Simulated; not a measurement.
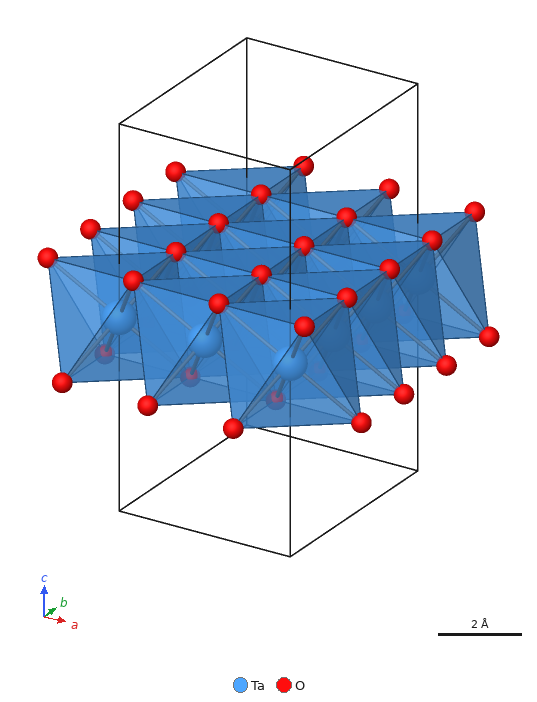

**Figure 1.** The input geometry (polyhedral view of the 2 × 3 repeat of the cell, with the vacuum cut short, seen slightly off an axis; polyhedra are completed across the faces of the cell).

# Run report: TaO2, single-point calculation

System: TaO2 (slab, 3 atoms in the cell).
Method: DFT PBE+D3(BJ), scalar-relativistic, plane waves, PAW, PAW set soft_1, no spin polarisation.

Figures and captions count atoms from 1; the log counts them from 0 in places.

### Input file
```yaml
crystal:
  lattice:
    - [3.1780752, 0.0, 0.0]
    - [-1.5890376, 2.7522938583, 0.0]
    - [0.0, 0.0, 32.0]
  atoms:
    - { symbol: Ta, position: [0.0, 0.0, 0.5] }
    - { symbol: O, position: [0.3333333333, 0.6666666667, 0.5421174943] }
    - { symbol: O, position: [0.6666666667, 0.3333333333, 0.4578825057] }
  periodic: [true, true, false]
basis:
  ecutwfc: 420
kpoints:
  mp_grid: { grid: [6, 6, 1] }
hamiltonian:
  xc: pbe
  pseudopotentials: { kind: paw, paw: { folder: soft_1 } }
  dispersion: d3bj
scf:
  occupations: { method: gaussian, width: 0.1 }
output:
  forces: true
  stress: true
  eigenvalues: true
```

Launched with:
```bash
dft run input.yaml --threads 1 --pin off --max-ram 3072MiB --backend cpu --events-out ev --progress --plain --runs-dir out
```

### Output
```
Engine: dft, aarch64-unknown-linux-gnu
Pseudopotentials: kind: paw
Pseudopotential: Ta, paw, valence charge 13, recommended cutoff 420 eV (normal), [file]
Pseudopotential: O, paw, valence charge 6, recommended cutoff 420 eV (normal), [file]
Functional definition: PBE
  parameter kappa = 0.804
  parameter beta = 0.06672455060314922
  exchange = pbe_x(kappa = kappa, mu = beta*pi^2/3)
  correlation = pbe_c(beta = beta)
Crystal: 3 atoms, lattice volume = 279.904 Å³
Basis set: ecut = 420 eV, 5519 PW (Γ), exchange–correlation on 48×48×432 points (8 copies of the dense FFT grid, shifted against one another)
Bands: 17, of which v1, the nominal top of the filled ones, is band 13 counted from 1 (12 counted from 0)
Symmetry: 12 space group operations
Space group: P-3m1 (ITA 164), of the structure as read, at distance tolerance 6.5e-5 Å
k-points: 7 of 36
Non-local potential: Ta, projectors of the file, l = 0: 3, l = 1: 2, l = 2: 2, l = 3: 1
Non-local potential: O, projectors of the file, l = 0: 2, l = 1: 2, l = 2: 1
PAW form: soft (Blöchl's): semilocal exchange-correlation on the pseudo side does not see the compensation charge
PAW one-centre angular grid: Ta, 590 points (default); XC on 64 Gauss nodes
PAW one-centre angular grid: O, 110 points (default); XC on 64 Gauss nodes
Initial density: superposition of atomic densities (neutral atoms: chi_scale 0, normalization atom)
Initial wavefunctions: pseudopotential atomic-orbital guess
Functional: x = pbe(κ = 0.804, μ = 0.2195149727645171), c = pbe(β = 0.06672455060314922)
SCF iter   1: F=—  HF=-11072.531464 eV  |F-HF|=—  |Δ(HF+E_count)|=         —  Δρ=6.54e-2  dr2=1.68e1  ethr=3.10e-3  ⟨swp⟩=10.4  Hψ=873  notcnv=0
preconditioner: auto → LDOS  [insulator: Δε(μ)=0.379 eV  Ē_g=8.734 eV  σ=0.100 eV  W_gap=0.75  n_scr=18 (ndim 8)  ℏωp=8.0 eV  f_vac=0.811  D(μ)=3.00/eV (n_scr^D=14)  ε∞_Penn≈1.8  β→1.0]
SCF iter   2: F=—  HF=-11069.241537 eV  |F-HF|=—  |Δ(HF+E_count)|=    3.29e0  Δρ=2.23e-2  dr2=2.10e0  ethr=3.10e-3  ⟨swp⟩=4.4  Hψ=387  notcnv=0  defer=1
SCF iter   3: F=—  HF=-11068.951181 eV  |F-HF|=—  |Δ(HF+E_count)|=   2.90e-1  Δρ=1.14e-2  dr2=3.38e-1  ethr=3.10e-3  ⟨swp⟩=3.7  Hψ=312  notcnv=0  defer=2
SCF iter   4: F=—  HF=-11068.927074 eV  |F-HF|=—  |Δ(HF+E_count)|=   2.41e-2  Δρ=2.62e-3  dr2=1.84e-2  ethr=1.35e-3  ⟨swp⟩=3.6  Hψ=254  notcnv=0  defer=2
SCF iter   5: F=—  HF=-11068.928391 eV  |F-HF|=—  |Δ(HF+E_count)|=   1.32e-3  Δρ=6.13e-4  dr2=1.48e-3  ethr=7.35e-5  ⟨swp⟩=3.6  Hψ=312  notcnv=0  defer=1
SCF iter   6: F=—  HF=-11068.928228 eV  |F-HF|=—  |Δ(HF+E_count)|=   1.63e-4  Δρ=2.06e-4  dr2=2.26e-4  ethr=5.92e-6  ⟨swp⟩=2.6  Hψ=201  notcnv=0  defer=1
SCF iter   7: F=—  HF=-11068.928229 eV  |F-HF|=—  |Δ(HF+E_count)|=   1.88e-6  Δρ=2.06e-5  dr2=5.86e-7  ethr=9.05e-7  ⟨swp⟩=3.1  Hψ=220  notcnv=0  defer=1
SCF iter   8: F=—  HF=-11068.928197 eV  |F-HF|=—  |Δ(HF+E_count)|=   3.28e-5  Δρ=9.79e-6  dr2=2.30e-7  ethr=4.00e-10  ⟨swp⟩=16.1  Hψ=1072  notcnv=0
SCF iter   9: F=-11068.928197 eV  HF=-11068.928197 eV  |F-HF|=3.70e-8  |Δ(HF+E_count)|=   2.94e-7  Δρ=4.82e-6  dr2=7.62e-8  ethr=4.00e-10  ⟨swp⟩=7.9  Hψ=632  notcnv=0
SCF 1 converged in 9 iterations: F = -11068.928197 eV  dr2 = 7.62e-8
  greatest PAW one-centre occupation: 0.999 electrons in one spin orbital (limit 2), on the Ta atom at site 0 (counted from 0), in its partial waves of l = 0
SCF converged after 9 iterations
Free energy (F): -11068.928197 eV
Harris-Foulkes:  -11068.928197 eV  (|F-HF|=3.70e-8)
Internal energy: -11068.907157 eV  (E = F + TS)
E sigma→0 (E₀):  -11068.917677 eV
Entropy (-TS):   -0.021040 eV (-7.013 meV/atom)
Fermi energy:    -6.517202 eV
--- Per-component energies (eV) ---
  E_band       = -646.102960
  E_kinetic    = 709.793982
  E_local      = -45297.787112  (includes V_loc(G=0)·N_el)
  E_nonlocal   = 92.105204
  E_hartree    = 22221.794639
  E_xc         = -458.499688
  E_vxc        = -408.411585  (∫ρ·V_xc dr)
  E_paw        = -8626.597509  (= ΣΔE_a)
  E_vpaw       = -185.407358  (= ΣTr[D̂ρ^β])
  E_aug_tail   = 0.001600  (compensation charges beyond the density's cutoff)
  E_ewald      = 20290.639978
  E_disp       = -0.358253  (pairwise vdW)
  E_smearing   = -0.021040  (= −TS)
  E_closure    = 0.000000  (closes the sum)
  Σ components = -11068.928197   (vs F -11068.928197, Δ=0.00e0)
--- Forces (eV/Å), atoms counted from 1 ---
  atom   1  Ta    -0.00000000     0.00000000     0.00000000
  atom   2  O     -0.00000000     0.00000000    -4.07870272
  atom   3  O     -0.00000000    -0.00000000     4.07870272
  max |Σ_I F_I| component: 3.70e-17 eV/Å
--- 2D stress c σ (N/m, compression-positive) ---
      -16.662296      -0.000000      -0.000000
       -0.000000     -16.662296       0.000000
        0.000000       0.000000       0.000000
  P = ½ c Tr σ = -16.6623 N/m
--- Band table (eV; the first three rows and the last of 7) ---
  k-point 0: bands = ["-76.4541", "-42.7610", "-42.6109", "-42.6109", "-25.4588", "-24.6127", "-12.8795", "-11.2224", "-11.2224", "-9.6463", "-9.1595", "-9.1595", "-6.0916", "-6.0916", "-5.7071", "-4.2665", "-2.8290"]
  k-point 1: bands = ["-76.4479", "-42.7399", "-42.7251", "-42.6363", "-25.2403", "-24.6722", "-12.4523", "-11.5750", "-11.0393", "-10.2116", "-9.4832", "-9.3843", "-6.4313", "-5.5818", "-5.4928", "-3.4766", "-2.9148"]
  k-point 2: bands = ["-76.4355", "-42.9489", "-42.6949", "-42.6868", "-24.9389", "-24.6524", "-12.4740", "-11.5198", "-10.9365", "-10.9053", "-9.7013", "-9.6626", "-7.0489", "-4.6689", "-4.5234", "-3.0264", "-2.2556"]
  k-point 6: bands = ["-76.4261", "-42.9206", "-42.9206", "-42.6621", "-24.6754", "-24.6754", "-11.6863", "-11.6863", "-11.5219", "-10.6285", "-10.6285", "-10.0725", "-5.3506", "-5.3506", "-4.9659", "-2.2206", "-2.2206"]
```

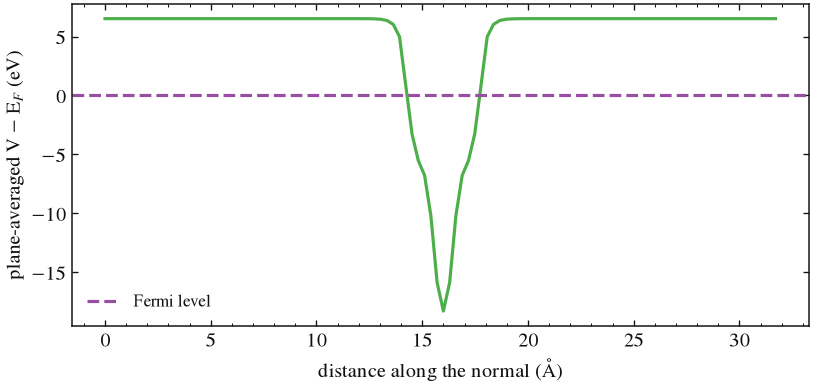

**Figure 2.** Plane average of the electrostatic potential energy of an electron across the cell, from the Fermi level. The vacuum level lies 6.52 eV above the Fermi level.

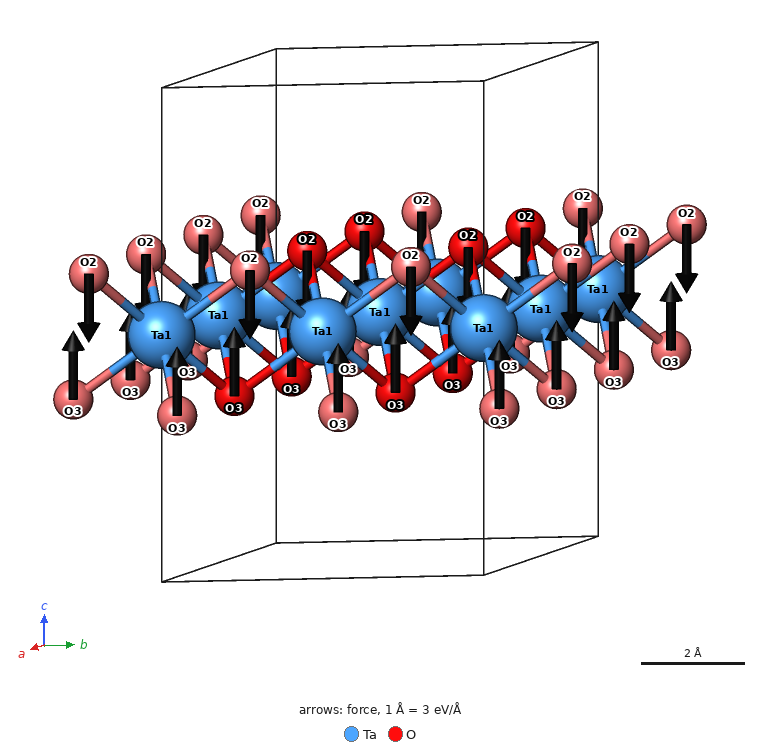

**Figure 3.** Forces on the atoms as black arrows (ball-and-stick view of the 2 × 2 repeat of the cell, with the vacuum cut short, seen slightly off an axis; neighbours outside the cell are drawn fainter; atoms are numbered from 1 in the order of the input). The largest act on O2, O3 (4.08 eV/Å). The geometry is not a stationary point of this energy.

### Summary

```json
{"quantity": "outcome", "value": "converged"}
{"quantity": "electrons treated", "value": "25"}
{"quantity": "free energy", "value": "−11068.9282 eV"}
{"quantity": "work function, top face", "value": "6.52 eV"}
{"quantity": "work function, bottom face", "value": "6.52 eV"}
{"quantity": "Fermi energy", "value": "−6.517 eV"}
{"quantity": "gap on the k-point mesh", "value": "none (metallic)"}
{"quantity": "work function (upper face)", "value": "6.52 eV"}
{"quantity": "largest force (length of the vector)", "value": "4.079 eV/Å"}
{"quantity": "hardware", "value": "1 thread of Arm Neoverse V2, 24 GiB of memory available, shared host"}
{"quantity": "wall time", "value": "2.6 s"}
{"quantity": "peak memory", "value": "0.41 GiB"}
```

### Remarks

Spin–orbit coupling is left out, which matters for Ta. The cell holds an odd number of electrons but the run has no spin polarisation, so it comes out as a metal.
